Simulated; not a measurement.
**Run report: SiN2H4F (charge −1), single-point calculation**

System: SiN2H4F, charge −1.
Method: CCSD(T)/def2-SVP, RHF.

The geometry was optimised with PBE0/def2-SVP.

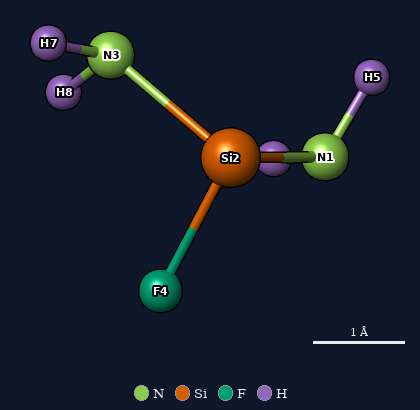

Figure 1. The structure (ball-and-stick view, seen at a tilt; atoms are numbered from 1 in the order of the input). Bond lengths as drawn: F–Si 1.72 Å, H–N 1.02 to 1.03 Å and N–Si 1.83 to 1.84 Å.

Input:
```yaml
basis:
  gaussian:
    orbitals: def2-SVP
crystal:
  periodic: [false, false, false]
  atoms:
    - symbol: "N"
      position_ang: [-0.863253, 1.048396, -0.719428]
    - symbol: Si
      position_ang: [0.587263, -0.047428, -0.888545]
    - symbol: "N"
      position_ang: [0.908094, -0.389688, 0.885857]
    - symbol: F
      position_ang: [-0.348915, -1.444381, -1.226009]
    - symbol: H
      position_ang: [-0.547699, 1.969470, -0.411134]
    - symbol: H
      position_ang: [-1.498366, 0.716192, 0.014838]
    - symbol: H
      position_ang: [1.725787, -0.993831, 0.988860]
    - symbol: H
      position_ang: [0.129189, -0.915930, 1.299961]
total_charge: -1
scf:
  omitted_lower_state_checks: [cluster_reference, increment]
correlation:
  method: ccsd_t
  frozen_orbitals: {F: 1, H: 0, "N": 1, Si: 5}
```

Launched with:
```bash
dft run in.yaml --threads 1 --pin off --max-ram 3480MiB --events-out events.jsonl --progress --plain --runs-dir runs
```

Output:
```
Functional definition: HF
  name "HF"
  exchange = exact_x
  correlation = 0
these checks for a lower state are left out or cut short: cluster_reference, increment
788 factors; integrals over basis functions are off by at most 1.4e-3 eV
mean field evaluation 1: about -13587.6298 eV, gradient 2.7e1 eV
mean field evaluation 2: about -13587.6664 eV, gradient 2.7e1 eV
mean field evaluation 4: about -13589.5949 eV, gradient 3.0e0 eV
mean field evaluation 8: about -13589.6305 eV, gradient 1.7e-1 eV
mean field -13589.63071402 eV, -499.4097173576 hartree, gradient 8.6e-6 eV, S^2 0.000000; 0 other end points of the search recorded, 0 dependent functions left out
8 core orbitals not correlated: weight in the atoms' cores, before any rotation towards them, 1.000 or more for the frozen orbitals, at most 0.000 for the correlated occupied ones
reference -13589.63071402 eV, -499.4097173576 hartree; 13, 13 occupied and 59, 59 virtual orbitals, 788 factors
second order -17.09334449 eV of doubles, -0.00000000 eV of singles
cycle   1  -17.50228790 eV  change   -4.1e-1 eV  update   9.1e-2
cycle   2  -17.90042452 eV  change   -4.0e-1 eV  update   2.8e-2
cycle   3  -17.99940027 eV  change   -9.9e-2 eV  update   1.4e-2
cycle   4  -17.99566025 eV  change    3.7e-3 eV  update   3.3e-3
cycle   5  -17.99377015 eV  change    1.9e-3 eV  update   1.6e-3
cycle   6  -17.99406437 eV  change   -2.9e-4 eV  update   6.0e-4
cycle   7  -17.99391106 eV  change    1.5e-4 eV  update   2.2e-4
cycle   8  -17.99380970 eV  change    1.0e-4 eV  update   6.9e-5
cycle   9  -17.99380601 eV  change    3.7e-6 eV  update   2.7e-5
perturbative correction -0.40846797 eV, -0.0150109210 hartree
Total energy: -13608.03298799 eV, -500.0859884528 hartree
Checks for a lower state left out: cluster_reference, increment
```

Key numbers:

| quantity | value |
| --- | --- |
| outcome | converged |
| total energy | −500.085988 hartree |
| SCF energy | −499.409717 hartree |
| MP2 energy | −500.037886 hartree |
| CCSD energy | −500.070978 hartree |
| correlation energy | −0.676271 hartree |
| (T) correction | −0.015011 hartree |
| basis functions | 80 |
| T1 diagnostic | 0.012 |
| SCF solution under orbital rotations | stable |
| hardware | 1 thread of Arm Neoverse V1, 24 GiB of memory available, shared host |
| wall time | 6 s |
| peak memory | 0.24 GiB |
